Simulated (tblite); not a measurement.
# C12H30NO3SiTa (SMILES CC(C)[O][Ta](=[N][Si](C)(C)C)([O]C(C)C)[O]C(C)C): GFN1-xTB (ddCOSMO ε = 37.5, electronic temperature 1000 K)

What is the vertical electron affinity of C12H30NO3SiTa at GFN1-xTB (ddCOSMO ε = 37.5, electronic temperature 1000 K)? Input form: an ASE script.

Program for the calculation: tblite 0.8.0.

6 further runs of the same task are left out: 2 that didn't finish, 4 set aside as unsound or not needed.

## (1) The system as given

C12H30NO3SiTa has 48 atoms, charge 0, and is taken as a singlet. SMILES: `CC(C)[O][Ta](=[N][Si](C)(C)C)([O]C(C)C)[O]C(C)C`. Geometry: a GFN2-xTB relaxation, a rough one for these elements and not checked as a minimum. This is one conformer, not always the lowest.

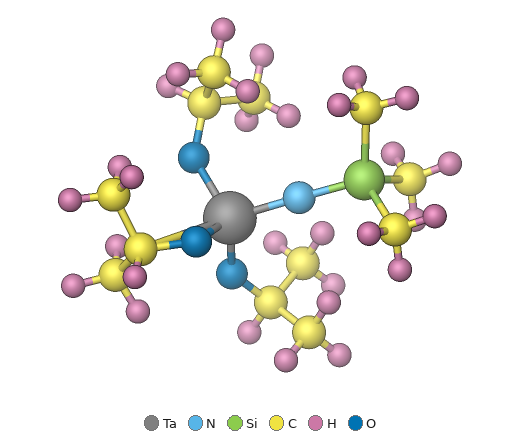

Viewed from a chosen angle; tantalum grey, nitrogen blue, silicon green, carbon yellow, hydrogen pink, oxygen blue.

## (2) A single-point energy at GFN1-xTB (ddCOSMO ε = 37.5, electronic temperature 1000 K)

The input, calc.py:

```python
import json
import numpy as np
from ase import Atoms
from tblite.ase import TBLite
from ase.units import kcal, mol as mol_
from ase.units import Debye

atoms = Atoms(
    symbols=["Ta", "N", "Si", "C", "C", "C", "H", "H", "H", "H", "H", "H", "H", "H", "H", "O", "C", "C", "C", "H", "H", "H", "H", "H", "H", "H", "O", "C", "C", "C", "H", "H", "H", "H", "H", "H", "H", "O", "C", "C", "C", "H", "H", "H", "H", "H", "H", "H"],
    positions=[
        [0.821200, -0.407590, -0.334240],
        [-0.880990, 0.258430, -0.329160],
        [-2.482840, 0.859580, -0.339290],
        [-2.492650, 2.777420, -0.250640],
        [-3.411360, 0.317030, -1.925430],
        [-3.470970, 0.209020, 1.177460],
        [-2.100480, 3.136340, 0.695780],
        [-3.499120, 3.169330, -0.358230],
        [-1.885990, 3.203610, -1.043140],
        [-4.389930, 0.781630, -1.993370],
        [-3.553760, -0.758590, -1.952370],
        [-2.847530, 0.593490, -2.809980],
        [-2.959370, 0.423870, 2.110730],
        [-3.620480, -0.864630, 1.123450],
        [-4.451220, 0.672600, 1.227410],
        [1.484570, -0.251380, -2.099800],
        [2.820260, -0.366310, -2.475840],
        [3.540970, 0.966950, -2.240380],
        [3.502290, -1.492400, -1.688300],
        [2.853300, -0.608510, -3.553600],
        [3.492520, 1.217690, -1.179640],
        [4.582010, 0.901830, -2.548630],
        [3.048580, 1.754870, -2.806820],
        [2.918950, -2.408970, -1.782600],
        [3.565850, -1.220190, -0.632860],
        [4.506850, -1.673880, -2.065820],
        [1.856950, 0.579630, 0.907000],
        [1.700540, 1.679400, 1.757100],
        [1.404420, 2.937350, 0.932900],
        [0.567190, 1.412210, 2.752620],
        [2.648420, 1.816040, 2.309040],
        [0.505060, 2.758150, 0.343650],
        [1.254950, 3.792950, 1.586440],
        [2.232030, 3.150270, 0.258860],
        [0.787510, 0.517810, 3.332210],
        [-0.352490, 1.251100, 2.190260],
        [0.447830, 2.254250, 3.429630],
        [0.794960, -2.208550, 0.247660],
        [-0.141950, -3.146950, 0.686170],
        [-0.796660, -2.657380, 1.982110],
        [-1.199600, -3.374760, -0.399340],
        [0.393610, -4.094050, 0.881030],
        [-1.282840, -1.703010, 1.781060],
        [-1.526660, -3.379570, 2.338630],
        [-0.037230, -2.513080, 2.748250],
        [-0.724520, -3.730820, -1.311660],
        [-1.690610, -2.423910, -0.607230],
        [-1.931590, -4.108370, -0.071060],
    ],
)
start = atoms.get_positions()

atoms.calc = TBLite(
    method="GFN1-xTB",
    charge=0,
    max_iterations=500,
    electronic_temperature=1000,
    solvation=("ddX", 37.5, "cosmo"),
    verbosity=0,
)
print(f"Energy: {atoms.get_potential_energy() / (kcal / mol_):.6f} kcal/mol")
print(f"Dipole: {np.linalg.norm(atoms.get_dipole_moment()) / Debye:.4f} D")
print("Charges:", np.round(atoms.get_charges(), 4))
json.dump(dict(energy=atoms.get_potential_energy(), forces=atoms.get_forces().tolist(), dipole=atoms.get_dipole_moment().tolist(), charges=atoms.get_charges().tolist(),
               symbols=atoms.get_chemical_symbols(), start=start.tolist(), final=atoms.positions.tolist()), open("results.json", "w"))
```

Launch:

```bash
$ python calc.py
```

Log:

```text
Energy: -39479.148771 kcal/mol
Dipole: 3.9688 D
Charges: [ 1.7047 -0.591   0.2878 -0.1985 -0.1977 -0.1993  0.0325  0.027   0.0336
  0.0271  0.0333  0.0344  0.0327  0.0317  0.0265 -0.6388  0.2416 -0.1092
 -0.1119  0.0122  0.0459  0.0295  0.0373  0.0485  0.051   0.0338 -0.6318
  0.2454 -0.1085 -0.1091  0.0106  0.0487  0.0287  0.0376  0.039   0.0491
  0.0288 -0.6328  0.2458 -0.1092 -0.109   0.01    0.049   0.0283  0.0379
  0.0387  0.0494  0.0287]
```

Wall time 2.3 s (1 thread of Arm Neoverse N1, shared host); peak memory 0.11 GiB.

## (3) The doublet anion

The input, job.py:

```python
import json
import numpy as np
from ase import Atom, Atoms
from tblite.ase import TBLite
from ase.units import Hartree
from ase.units import Debye

mol = Atoms([
    Atom("Ta", (0.821200, -0.407590, -0.334240)),
    Atom("N", (-0.880990, 0.258430, -0.329160)),
    Atom("Si", (-2.482840, 0.859580, -0.339290)),
    Atom("C", (-2.492650, 2.777420, -0.250640)),
    Atom("C", (-3.411360, 0.317030, -1.925430)),
    Atom("C", (-3.470970, 0.209020, 1.177460)),
    Atom("H", (-2.100480, 3.136340, 0.695780)),
    Atom("H", (-3.499120, 3.169330, -0.358230)),
    Atom("H", (-1.885990, 3.203610, -1.043140)),
    Atom("H", (-4.389930, 0.781630, -1.993370)),
    Atom("H", (-3.553760, -0.758590, -1.952370)),
    Atom("H", (-2.847530, 0.593490, -2.809980)),
    Atom("H", (-2.959370, 0.423870, 2.110730)),
    Atom("H", (-3.620480, -0.864630, 1.123450)),
    Atom("H", (-4.451220, 0.672600, 1.227410)),
    Atom("O", (1.484570, -0.251380, -2.099800)),
    Atom("C", (2.820260, -0.366310, -2.475840)),
    Atom("C", (3.540970, 0.966950, -2.240380)),
    Atom("C", (3.502290, -1.492400, -1.688300)),
    Atom("H", (2.853300, -0.608510, -3.553600)),
    Atom("H", (3.492520, 1.217690, -1.179640)),
    Atom("H", (4.582010, 0.901830, -2.548630)),
    Atom("H", (3.048580, 1.754870, -2.806820)),
    Atom("H", (2.918950, -2.408970, -1.782600)),
    Atom("H", (3.565850, -1.220190, -0.632860)),
    Atom("H", (4.506850, -1.673880, -2.065820)),
    Atom("O", (1.856950, 0.579630, 0.907000)),
    Atom("C", (1.700540, 1.679400, 1.757100)),
    Atom("C", (1.404420, 2.937350, 0.932900)),
    Atom("C", (0.567190, 1.412210, 2.752620)),
    Atom("H", (2.648420, 1.816040, 2.309040)),
    Atom("H", (0.505060, 2.758150, 0.343650)),
    Atom("H", (1.254950, 3.792950, 1.586440)),
    Atom("H", (2.232030, 3.150270, 0.258860)),
    Atom("H", (0.787510, 0.517810, 3.332210)),
    Atom("H", (-0.352490, 1.251100, 2.190260)),
    Atom("H", (0.447830, 2.254250, 3.429630)),
    Atom("O", (0.794960, -2.208550, 0.247660)),
    Atom("C", (-0.141950, -3.146950, 0.686170)),
    Atom("C", (-0.796660, -2.657380, 1.982110)),
    Atom("C", (-1.199600, -3.374760, -0.399340)),
    Atom("H", (0.393610, -4.094050, 0.881030)),
    Atom("H", (-1.282840, -1.703010, 1.781060)),
    Atom("H", (-1.526660, -3.379570, 2.338630)),
    Atom("H", (-0.037230, -2.513080, 2.748250)),
    Atom("H", (-0.724520, -3.730820, -1.311660)),
    Atom("H", (-1.690610, -2.423910, -0.607230)),
    Atom("H", (-1.931590, -4.108370, -0.071060)),
])
start = mol.get_positions()

mol.calc = TBLite(
    method="GFN1-xTB",
    charge=-1,
    multiplicity=2,
    max_iterations=500,
    electronic_temperature=1000,
    solvation=("ddX", 37.5, "cosmo"),
    verbosity=0,
)
print(f"Energy: {mol.get_potential_energy() / Hartree:.6f} Eh")
print(f"Dipole: {np.linalg.norm(mol.get_dipole_moment()) / Debye:.4f} D")
for a, q in zip(mol, mol.get_charges()):
    print(f"{a.symbol}{a.index + 1} {q:+.4f}")
json.dump(dict(energy=mol.get_potential_energy(), forces=mol.get_forces().tolist(), dipole=mol.get_dipole_moment().tolist(), charges=mol.get_charges().tolist(),
               symbols=mol.get_chemical_symbols(), start=start.tolist(), final=mol.positions.tolist()), open("results.json", "w"))
```

Launch:

```bash
$ python job.py
```

Log:

```text
Energy: -63.161411 Eh
Dipole: 2.8854 D
Ta1 +0.9611
N2 -0.5896
Si3 +0.1876
C4 -0.1945
C5 -0.1931
C6 -0.1946
H7 +0.0246
H8 +0.0225
H9 +0.0247
H10 +0.0231
H11 +0.0257
H12 +0.0263
H13 +0.0247
H14 +0.0242
H15 +0.0225
O16 -0.6286
C17 +0.2425
C18 -0.1067
C19 -0.1030
H20 +0.0011
H21 +0.0366
H22 +0.0262
H23 +0.0308
H24 +0.0378
H25 +0.0422
H26 +0.0282
O27 -0.6205
C28 +0.2426
C29 -0.1059
C30 -0.1062
H31 +0.0011
H32 +0.0368
H33 +0.0263
H34 +0.0311
H35 +0.0311
H36 +0.0375
H37 +0.0256
O38 -0.6218
C39 +0.2424
C40 -0.1062
C41 -0.1056
H42 +0.0007
H43 +0.0366
H44 +0.0261
H45 +0.0314
H46 +0.0318
H47 +0.0371
H48 +0.0259
```

Run time: 2.4 s. Hardware: 1 thread of Arm Neoverse N1, shared host; peak memory 0.11 GiB.

## (4) Results

Level: GFN1-xTB (ddCOSMO ε = 37.5, electronic temperature 1000 K).

```
                                         quantity         value
              singlet C12H30NO3SiTa: total energy  -62.91403 Eh
             singlet C12H30NO3SiTa: dipole moment        3.97 D
  singlet C12H30NO3SiTa: largest force on an atom    0.736 eV/Å
                      doublet anion: total energy  -63.16141 Eh
          doublet anion: largest force on an atom    3.608 eV/Å
vertical electron affinity (to the doublet anion)      6.732 eV
```

What this shows: At fixed nuclei the extra electron is bound by 6.73 eV (650 kJ/mol). The largest force (singlet C12H30NO3SiTa) is 0.74 eV/Å: the shape isn't a stationary point for this species at this level. A minimal valence basis can't be trusted even for the sign of an electron affinity. No empirical shift is applied, and without it xTB methods put this difference several eV too high.
